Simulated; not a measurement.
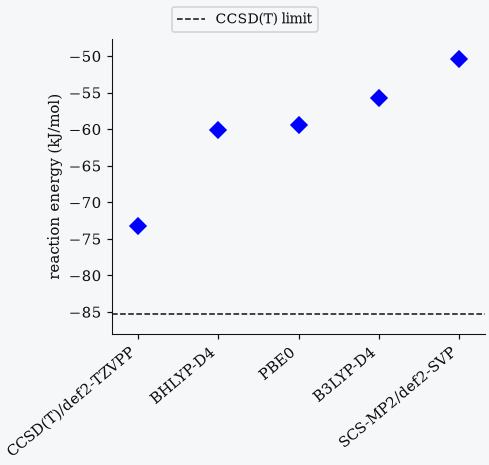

Electronic reaction energy of CH₃F₂In (F[CH2][InH][F]) + HI (I) → CH₃FIIn ([F][InH][CH2]I) + HF (F) (SMILES in brackets) at several levels (functionals in def2-TZVPP unless a basis is named), isolated molecules at PBE0-D4 triple-zeta geometries, minima by their frequencies, no zero-point or thermal terms. The line is frozen-core CCSD(T) at the basis limit (MP2 extrapolated from triple and quadruple zeta, plus CCSD(T) less MP2 in a smaller set). No dispersion term is added to PBE0. The distance of CCSD(T)/def2-TZVPP and SCS-MP2/def2-SVP to the limit includes basis error. Core potentials past Kr. The limit lies 12.1 kJ/mol from CCSD(T)/def2-TZVPP, so the line itself is uncertain by a part of that.

> Which level comes closest to the line (CCSD(T) limit), and which misses most?

Closest CCSD(T)/def2-TZVPP (−73.2 kJ/mol), against −85.3 kJ/mol; farthest SCS-MP2/def2-SVP (−50.5 kJ/mol).

> What range do the values span, the line included?

From −85.3 kJ/mol (CCSD(T) limit) to −50.5 kJ/mol (SCS-MP2/def2-SVP).

Caveats: outer-core shells are correlated without core-valence functions, which makes the correlated values less sure; spin-orbit coupling is left out, and with In and I it can shift these values; one conformer of each flexible molecule.
